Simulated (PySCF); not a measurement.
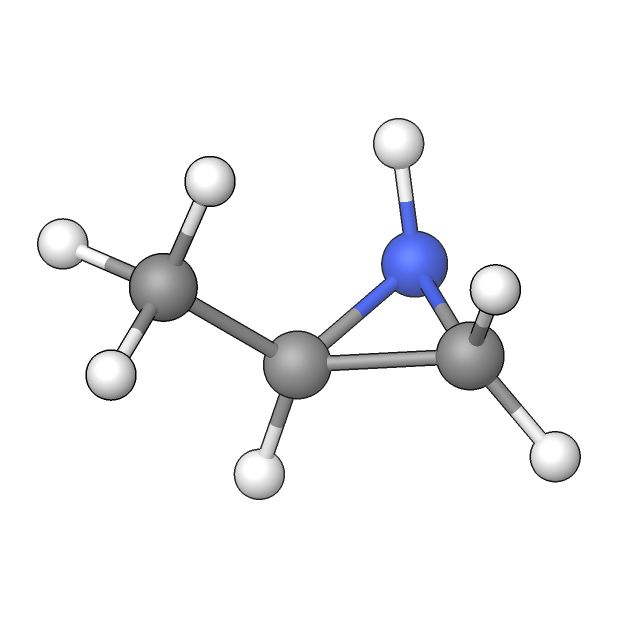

Rendered structure (ball-and-stick style). Every bond is drawn as one stick, whatever its order. Colours: carbon grey, nitrogen blue, hydrogen white.

Describe the molecule.

Formula C3H7N. As SMILES it reads `C[C@@H]1CN1`. Independent rings (smallest set): 1 of 3 members. Among its groups: secondary amine. The point group is C1. Coordination, clear cases only: 1 C tetrahedral; 1 N trigonal pyramidal.

The parts below concern this one geometry. Atoms keep their numbers from picture to picture. The geometry was computed by an optimisation with PBE0-D3(BJ)/def2-SVP. No frequency run is at hand to confirm it as a minimum.

## Ring current

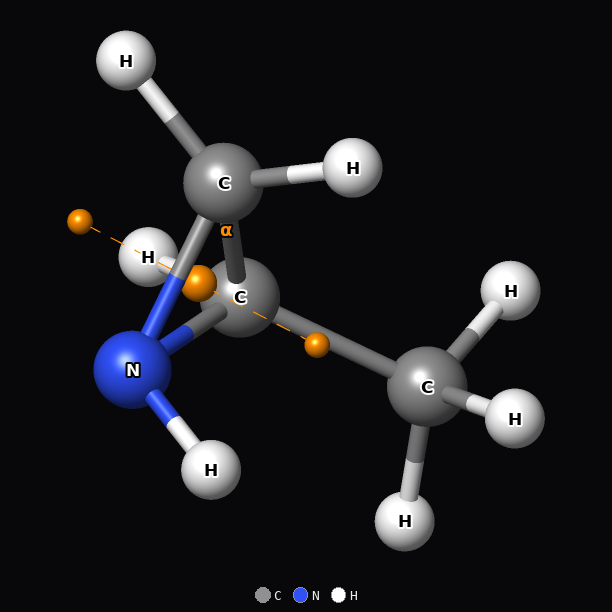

The small points mark where nucleus-independent chemical shifts (NICS) were computed: at the centre of each lettered ring and 1 Å above and below it. No frequency run is at hand to confirm it as a minimum. Properties computed with GIAO HF/pcSseg-2 NMR shielding, non-relativistic, gas phase (PySCF 2.14.0).

Give NICS(0), NICS(1) and the out-of-plane component NICS(1)zz for each ring (means of the two sides).

```json
{"ring": "α", "members": "C2N", "NICS(0)": "−47.1", "NICS(1)": "−8.1", "NICS(1)zz": "−23.9"}
```

Values in ppm.

## NMR shielding

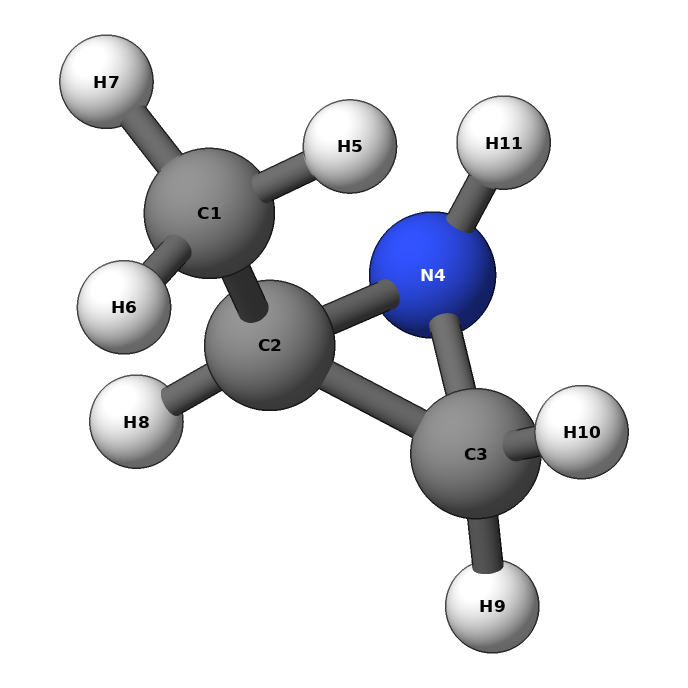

No frequency run is at hand to confirm it as a minimum. Level of theory: GIAO B3LYP/pcSseg-2 NMR shielding, non-relativistic, gas phase (PySCF 2.14.0). Principal shieldings σ11 ≤ σ22 ≤ σ33, span Ω = σ33 − σ11, skew κ = 3(σiso − σ22)/Ω.

Give the shielding tensors of the N atoms.

```csv
atom,σ11,σ22,σ33,σiso,Ω,κ
N4,142.0,242.1,290.6,224.9,148.6,−0.35
```

Shieldings and span in ppm.

## Levels of theory compared

No frequency run is at hand to confirm it as a minimum. Program: PySCF 2.14.0.

At this fixed geometry, give HOMO energy (eV) at these levels: B3LYP/pcSseg-2; B97-D/pcSseg-2; BLYP/pcSseg-2; BP86/pcSseg-2; HF/pcSseg-2; KT2/pcSseg-2; KT3/pcSseg-2; LDA/pcSseg-2; OPBE/pcSseg-2; PBE/pcSseg-2; PBE0/pcSseg-2; mPW1PW91/pcSseg-2.

| level | HOMO energy (eV) |
| --- | --- |
| B3LYP/pcSseg-2 | −6.80 |
| B97-D/pcSseg-2 | −5.62 |
| BLYP/pcSseg-2 | −5.50 |
| BP86/pcSseg-2 | −5.72 |
| HF/pcSseg-2 | −10.41 |
| KT2/pcSseg-2 | −5.74 |
| KT3/pcSseg-2 | −5.77 |
| LDA/pcSseg-2 | −5.71 |
| OPBE/pcSseg-2 | −5.61 |
| PBE/pcSseg-2 | −5.62 |
| PBE0/pcSseg-2 | −7.03 |
| mPW1PW91/pcSseg-2 | −7.06 |

Time and hardware: 12 timed runs behind this (inputs of 11 atoms) took 11 to 32 s of wall time each (median 28 s), on one thread (processor not recorded). Of these: HF/pcSseg-2 NMR shielding, 11 s; B3LYP/pcSseg-2 NMR shielding, 19 s; LDA/pcSseg-2 NMR shielding, 25 s; KT3/pcSseg-2 NMR shielding, 30 s; BP86/pcSseg-2 NMR shielding, 30 s; OPBE/pcSseg-2 NMR shielding, 32 s. This isn't a like-for-like benchmark.
